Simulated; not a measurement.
# Quasiparticle gap of AlGaAs2 (zincblende [001] superlattice) (Pmm2)

How far does one-shot GW move the PBEsol gap of AlGaAs2 (zincblende [001] superlattice) (Pmm2)?

Calculated with an electronic-structure code; PBEsol, then G0W0 on it, plane waves, PAW.

The structure was built from a prototype and need not be the compound's stable phase.

**1. The structure**

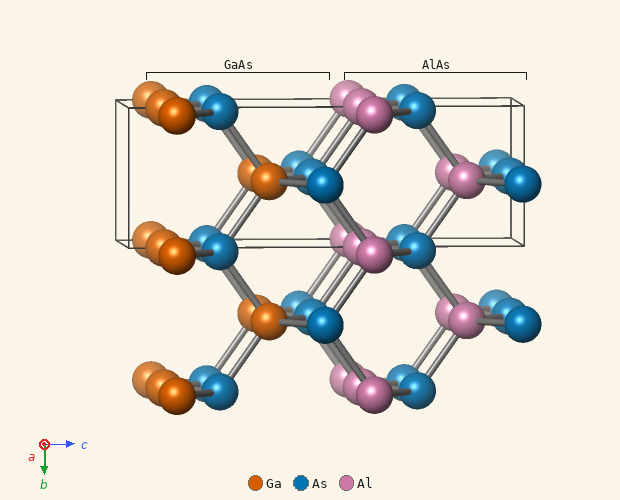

The starting structure, seen from the side, with the c axis across the page (gallium orange, arsenic blue, aluminium pink). 2×2×1 cells are drawn. Some periodic images of atoms are drawn too.

Coordinates:

```cif
data_structure
_symmetry_space_group_name_H-M 'P 1'
_symmetry_Int_Tables_number 1
_cell_length_a 4.0003
_cell_length_b 4.0003
_cell_length_c 11.3145
_cell_angle_alpha 90.000
_cell_angle_beta 90.000
_cell_angle_gamma 90.000
_cell_volume 181.06
loop_
_atom_site_label
_atom_site_type_symbol
_atom_site_fract_x
_atom_site_fract_y
_atom_site_fract_z
_atom_site_occupancy
Ga1 Ga 0.00000 0.00000 0.06258 1
As2 As 0.50000 0.00000 0.18742 1
Ga3 Ga 0.50000 0.50000 0.31226 1
As4 As 0.00000 0.50000 0.43711 1
Al5 Al 0.00000 0.00000 0.56195 1
As6 As 0.50000 0.00000 0.68711 1
Al7 Al 0.50000 0.50000 0.81226 1
As8 As 0.00000 0.50000 0.93742 1
```

The start is a generated structure, not a measured one. The default PAW set here is soft_1. Its files were made with PBE; for other functionals the partial waves and projectors stay those of PBE.

**2. Relaxing the structure**

The structure is relaxed first.

This step: DFT, PBEsol, plane waves, PAW.

input.yaml

```yaml
crystal:
  lattice:
    - [4.0002798379, 0.0, 0.0]
    - [0.0, 4.0002798379, 0.0]
    - [0.0, 0.0, 11.3145044553]
  atoms:
    - { symbol: Ga, position: [0.0, 0.0, 0.0625784391] }
    - { symbol: As, position: [0.5, 0.0, 0.1874215609] }
    - { symbol: Ga, position: [0.5, 0.5, 0.3122646826] }
    - { symbol: As, position: [0.0, 0.5, 0.4371078043] }
    - { symbol: Al, position: [0.0, 0.0, 0.561950926] }
    - { symbol: As, position: [0.5, 0.0, 0.6871078043] }
    - { symbol: Al, position: [0.5, 0.5, 0.8122646826] }
    - { symbol: As, position: [0.0, 0.5, 0.9374215609] }
kpoints:
  mp_grid: { grid: [6, 6, 2] }
hamiltonian:
  xc: pbesol
  pseudopotentials: { kind: paw, paw: { folder: "./paw" } }
scf:
  occupations: { method: fermi_dirac, width: 0.02 }
relax:
  f_tol: 0.015
  max_steps: 100
  cell: {}
```

Command:

```bash
$ dft run input.yaml --threads 3 --pin off --max-ram 92160MiB --backend cuda --events-out ev --progress --plain --runs-dir out --devices 1 --max-vram 13GiB
```

Numbers of over 12 decimals in the logs are rounded to 6 here.

Log:

```text
Warning: <dir> the record states the generating functional pbe (its physics header spells it `PBE`), which answers neither for hamiltonian.xc's functional nor for the pbesol family's — results may be inconsistent (PPs are generated against a specific XC)
Warning: <dir> the record states the generating functional pbe (its physics header spells it `PBE`), which answers neither for hamiltonian.xc's functional nor for the pbesol family's — results may be inconsistent (PPs are generated against a specific XC)
Warning: <dir> the record states the generating functional pbe (its physics header spells it `PBE`), which answers neither for hamiltonian.xc's functional nor for the pbesol family's — results may be inconsistent (PPs are generated against a specific XC)
GPUs: using 1 of 1 available (devices: 1).
Engine: dft, x86_64-unknown-linux-gnu
Pseudopotentials: kind: paw
Pseudopotential: Ga, paw, valence charge 13, recommended cutoff 420 eV (normal), <dir>
Pseudopotential: As, paw, valence charge 15, recommended cutoff 420 eV (normal), <dir>
Pseudopotential: Al, paw, valence charge 3, recommended cutoff 420 eV (normal), <dir>
Functional definition: PBEsol
  exchange = pbesol_x
  correlation = pbesol_c
device memory: the entry about to start is reckoned to put 2.9 GiB on a device that reports 72.1 GiB free (of which the cap on the GPU budget leaves the run 13.0 GiB)
GPU FFT provider: cuFFT
GPU libraries: cuBLAS 13.8.2, cuFFT 12.4.0, cuSOLVER 12.3.4
Crystal: 8 atoms, lattice volume = 181.057 Å³
Basis set: ecut = 420 eV, 3549 PW (Γ), exchange–correlation on 54×54×160 points (8 copies of the dense FFT grid, shifted against one another)
Bands: 56, of which v1, the nominal top of the filled ones, is band 46 counted from 1 (45 counted from 0)
Symmetry: 4 space group operations
Space group: Pmm2 (ITA 25), of the structure as read, at distance tolerance 5.7e-5 Å
k-points: 32 of 72
Non-local potential: Ga, projectors of the file, l = 0: 2, l = 1: 2, l = 2: 3, l = 3: 1
Non-local potential: As, projectors of the file, l = 0: 2, l = 1: 2, l = 2: 3, l = 3: 1
Non-local potential: Al, projectors of the file, l = 0: 2, l = 1: 2, l = 2: 1
PAW form: soft (Blöchl's): semilocal exchange-correlation on the pseudo side does not see the compensation charge
PAW frozen core: Ga, regenerated for the run's functional, and the local potential with it (the file was generated under x = pbe(κ = 0.804, μ = 0.219515), c = pbe(β = 0.066725))
PAW frozen core: As, regenerated for the run's functional, and the local potential with it (the file was generated under x = pbe(κ = 0.804, μ = 0.219515), c = pbe(β = 0.066725))
PAW frozen core: Al, regenerated for the run's functional, and the local potential with it (the file was generated under x = pbe(κ = 0.804, μ = 0.219515), c = pbe(β = 0.066725))
PAW one-centre angular grid: Ga, 590 points (default); XC on 64 Gauss nodes
PAW one-centre angular grid: As, 590 points (default); XC on 64 Gauss nodes
PAW one-centre angular grid: Al, 110 points (default); XC on 64 Gauss nodes
Initial density: superposition of atomic densities (chi_scale 0.1, normalization cell, long waves kept (reshape's long-wave potential 0.18 eV rms))
Initial wavefunctions: pseudopotential atomic-orbital guess
GPU buffer pool allocated for 58320 grid points (all kernels)
GPU transforms: local potential and band sums: pruned to the plane-wave sphere, on 27×27×75
Functional: x = pbesol(κ = 0.804, μ = 0.123457), c = pbesol(β = 0.046)
SCF iter   1: F=—  HF=-27791.214372 eV  |F-HF|=—  |Δ(HF+E_count)|=         —  Δρ=4.18e-2  dr2=2.40e0  ethr=3.10e-3  ⟨swp⟩=6.3  Hψ=6642  notcnv=0  defer=1
preconditioner: auto → Resta (q_TF=auto, 2.437 Å⁻¹)  ε∞=3.4  [insulator: Δε(μ)=1.233 eV  Ē_g=12.913 eV  σ=0.020 eV  W_gap=1.00  n_scr=48 (ndim 8)  ℏωp=19.9 eV  f_vac=0.000  D(μ)=0.00/eV (n_scr^D=0)  ε∞_Penn≈3.4]
SCF iter   2: F=—  HF=-27790.796657 eV  |F-HF|=—  |Δ(HF+E_count)|=   4.18e-1  Δρ=2.25e-2  dr2=7.30e-1  ethr=2.60e-3  ⟨swp⟩=2.0  Hψ=2272  notcnv=0  defer=127
SCF iter   3: F=—  HF=-27790.622990 eV  |F-HF|=—  |Δ(HF+E_count)|=   1.74e-1  Δρ=4.50e-3  dr2=8.05e-2  ethr=7.93e-4  ⟨swp⟩=2.1  Hψ=2693  notcnv=0  defer=127
SCF iter   4: F=—  HF=-27790.593026 eV  |F-HF|=—  |Δ(HF+E_count)|=   3.00e-2  Δρ=1.95e-3  dr2=5.44e-3  ethr=8.74e-5  ⟨swp⟩=2.9  Hψ=2846  notcnv=0  defer=127
SCF iter   5: F=—  HF=-27790.595893 eV  |F-HF|=—  |Δ(HF+E_count)|=   2.87e-3  Δρ=4.67e-4  dr2=7.62e-4  ethr=5.91e-6  ⟨swp⟩=2.0  Hψ=2930  notcnv=0  defer=127
SCF iter   6: F=—  HF=-27790.596091 eV  |F-HF|=—  |Δ(HF+E_count)|=   1.98e-4  Δρ=1.79e-4  dr2=6.17e-5  ethr=8.29e-7  ⟨swp⟩=2.0  Hψ=2884  notcnv=0  defer=127
SCF iter   7: F=—  HF=-27790.596375 eV  |F-HF|=—  |Δ(HF+E_count)|=   2.85e-4  Δρ=6.20e-5  dr2=4.82e-6  ethr=6.71e-8  ⟨swp⟩=2.0  Hψ=3178  notcnv=0  defer=127
SCF iter   8: F=—  HF=-27790.596380 eV  |F-HF|=—  |Δ(HF+E_count)|=   4.44e-6  Δρ=2.48e-5  dr2=8.09e-7  ethr=5.24e-9  ⟨swp⟩=2.0  Hψ=3137  notcnv=0  defer=127
SCF iter   9: F=-27790.596380 eV  HF=-27790.596380 eV  |F-HF|=1.41e-8  |Δ(HF+E_count)|=   2.19e-7  Δρ=5.35e-6  dr2=5.82e-8  ethr=1.09e-10  ⟨swp⟩=3.1  Hψ=8001  notcnv=0
SCF 1 converged in 9 iterations: F = -27790.596380 eV  dr2 = 5.82e-8
  greatest PAW one-centre occupation: 0.999 electrons in one spin orbital (limit 2), on the As atom at site 1 (counted from 0), in its partial waves of l = 2
relax step   1: F+E_penalty+E_count = -27790.59638009 eV  Δ(F+E_penalty+E_count) = +0.000e0 eV  max|allowed force component| = 3.557e-2 eV/Å  Δτ_max = 0.0000 Å  P = +0.381 GPa  Ω = 181.057 Å³  (9 SCF iters, dr2 threshold 1.00e-7 eV, accepted)
[...]
relax step   2: F+E_penalty+E_count = -27790.59776526 eV  Δ(F+E_penalty+E_count) = -1.385e-3 eV  max|allowed force component| = 6.373e-3 eV/Å  Δτ_max = 0.0056 Å  P = +0.033 GPa  Ω = 181.929 Å³  energy of the carried Pulay correction = -1.285e-4 eV  (5 SCF iters, dr2 threshold 5.08e-7 eV, accepted)
[...]
relax step   3: F+E_penalty+E_count = -27790.59778779 eV  Δ(F+E_penalty+E_count) = -2.253e-5 eV  max|allowed force component| = 1.975e-3 eV/Å  Δτ_max = 0.0016 Å  P = -0.005 GPa  Ω = 182.028 Å³  energy of the carried Pulay correction = -1.430e-4 eV  (5 SCF iters, dr2 threshold 9.97e-9 eV, accepted)
[...]
relax step   4: F+E_penalty+E_count = -27790.59793090 eV  Δ(F+E_penalty+E_count) = -1.431e-4 eV  max|allowed force component| = 1.961e-3 eV/Å  Δτ_max = 0.0000 Å  P = -0.004 GPa  Ω = 182.028 Å³  stress off target by 5.13e-3 GPa  SCF on the basis re-selected at this cell (its energy is not comparable with the rows above)  (5 SCF iters)
basis re-selected at this cell: Δ(F+E_penalty+E_count) = -1.431e-4 eV, ΔP = +0.000 GPa vs the last step (what re-selecting the basis moved, of the pressure what is left beyond the Pulay correction that the steps carried, after the strain that the cell walked since its last selection, with what the two solves' SCF thresholds leave and, on support functions, any second-order correction that the steps lacked; it is no m [...]
SCF converged after 5 iterations
Free energy (F): -27790.597931 eV
Harris-Foulkes:  -27790.597931 eV  (|F-HF|=2.26e-10)
Internal energy: -27790.597931 eV  (E = F + TS)
E sigma→0 (E₀):  -27790.597931 eV
Fermi energy:    7.389089 eV
--- Per-component energies (eV) ---
  E_band       = -1212.012659
  E_kinetic    = 660.962507
  E_local      = -13466.932175  (includes V_loc(G=0)·N_el)
  E_nonlocal   = -1731.575605
  E_hartree    = 7533.130315
  E_xc         = -480.347978
  E_vxc        = -465.743556  (∫ρ·V_xc dr)
  E_paw        = -12702.709655  (= ΣΔE_a)
  E_vpaw       = -1274.984151  (= ΣTr[D̂ρ^β])
  E_aug_tail   = -0.000538  (compensation charges beyond the density's cutoff)
  E_ewald      = -7608.754760
  E_core_change = 5.629957  (= ΣΔE_core)
  E_smearing   = -0.000000  (= −TS)
  E_closure    = 0.000000  (closes the sum)
  Σ components = -27790.597931   (vs F -27790.597931, Δ=0.00e0)
--- Forces (eV/Å), atoms counted from 1 ---
  atom   1  Ga     0.00000000     0.00000000     0.00028835
  atom   2  As    -0.00000000    -0.00000000    -0.00065509
  atom   3  Ga     0.00000000    -0.00000000    -0.00090017
  atom   4  As    -0.00000000     0.00000000    -0.00112645
  atom   5  Al     0.00000000    -0.00000000    -0.00077063
  atom   6  As    -0.00000000     0.00000000    -0.00000306
  atom   7  Al     0.00000000    -0.00000000     0.00120645
  atom   8  As    -0.00000000    -0.00000000     0.00196086
  max |Σ_I F_I| component: 2.53e-7 eV/Å
--- Stress (GPa, compression-positive) ---
       -0.002593       0.000000      -0.000000
        0.000000      -0.004972       0.000000
       -0.000000       0.000000      -0.005128
  P = ⅓ Tr σ = -0.0042 GPa (-0.042 kbar)
--- Band table (eV; the first three rows and the last of 32) ---
  k-point 0: bands = [... 42 lower, 5.3213, 6.8422, 6.8423, 6.8437, 7.9132, 8.1743, 8.6403, 9.1232, ... 6 higher]
  k-point 1: bands = [... 42 lower, 6.1327, 6.1328, 6.3802, 6.3804, 8.2245, 8.5431, 9.0572, 9.1152, ... 6 higher]
  k-point 2: bands = [... 42 lower, 5.4194, 5.4386, 6.2569, 6.7532, 8.5604, 9.0431, 9.5158, 9.7279, ... 6 higher]
  k-point 31: bands = [... 42 lower, 4.0033, 4.0385, 4.0606, 4.0833, 9.0114, 9.2413, 9.3356, 9.5662, ... 6 higher]
--- Relaxed structure (3 steps of the walk, 3 accepted, 1 SCFs on fresh bases) ---
  F+E_penalty+E_count = -27790.59793090 eV   max|allowed force component| = 1.961e-3 eV/Å   (the final SCF, on the basis selected at the relaxed cell)
  cell:  # Å, volume = 182.0281 Å³
    - [4.012100, 0.0, 0.0]
    - [0.0, 4.012177, 0.0]
    - [0.0, 0.0, 11.308020]
  atoms:
    - { symbol: Ga, position: [0.0, 0.0, 0.062645] }
    - { symbol: As, position: [0.500000, 0.0, 0.187275] }
    - { symbol: Ga, position: [0.500000, 0.5, 0.311893] }
    - { symbol: As, position: [0.0, 0.5, 0.436977] }
    - { symbol: Al, position: [0.0, 0.0, 0.561936] }
    - { symbol: As, position: [0.500000, 0.0, 0.687261] }
    - { symbol: Al, position: [0.500000, 0.5, 0.812583] }
    - { symbol: As, position: [0.0, 0.5, 0.937548] }
```

It took 21 s on 1 × NVIDIA H100 80GB HBM3 (shared by 6 runs) with 3 threads of AMD EPYC 7R13 (Zen 3), shared host; peak memory 1 GiB.

Step by step:

```
step  energy less that of the first step (eV)  largest force component (eV/Å)  pressure (GPa)  volume (Å³)
   1                                   0.0000                          0.0356            0.38       181.06
   2                                  -0.0014                          0.0064            0.03       181.93
   3                                  -0.0014                          0.0020            0.00       182.03
  4*                                  -0.0016                          0.0020            0.00       182.03
```

Relaxation steps marked * repeat the geometry before them on a plane-wave basis chosen anew for their cell, so energy and pressure can jump there.

Forces are held to the 4 operations that the run works with; a distortion that breaks them can't arise in this run.

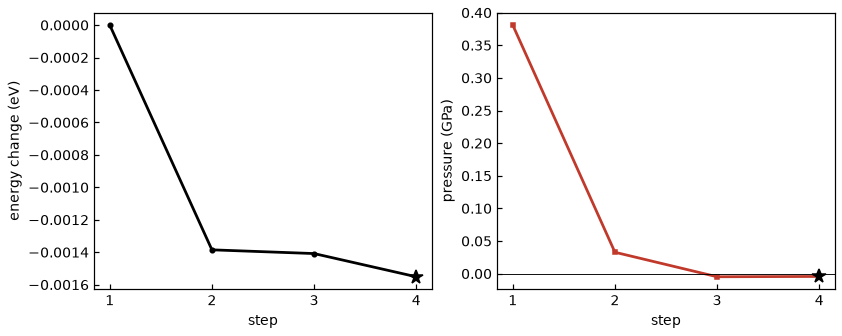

Energy and pressure along the relaxation. Stars mark steps on a basis chosen anew.

```
     cell as run  before   after  change
           a (Å)   4.000   4.012  +0.3 %
           b (Å)   4.000   4.012  +0.3 %
           c (Å)  11.315  11.308  -0.1 %
volume (Å³/atom)   22.63   22.75  +0.5 %
```

The program's warnings for this run: band table not solved further; pseudo functional mismatch.

(Continued in part 2 of 3.)

[Paths, hosts, dates, memory and timing lines, banners, echoed tables and standing remarks are left out of the program output.]

[Logs are printed without paths, hosts, clocks, repeated set-up lines and the standing remarks that a program may print on its own settings, such as how far it seeks lower states.]

[Runs of the session that timed out or met a known fault of the program may be left out.]

[Cells called generated may have been cut or substituted from an entry of the Crystallography Open Database or the Materials Project.]

[Hosts, paths, dates, database ids (printed as entryN), source tags and the programs' standing remarks are cut or masked in the printed files.]

[Where an RPA ε∞ is given, it is that of the G0W0 mesh and is not shown converged in it. Names of k-points follow the symmetry that the program found, which can be lower than the space group named. Band edges on a path are those of the sampled points; other points can move an edge, and change direct to indirect where valleys lie close.]

[Hybrid gaps are those of their k-mesh and are not shown converged in it.]
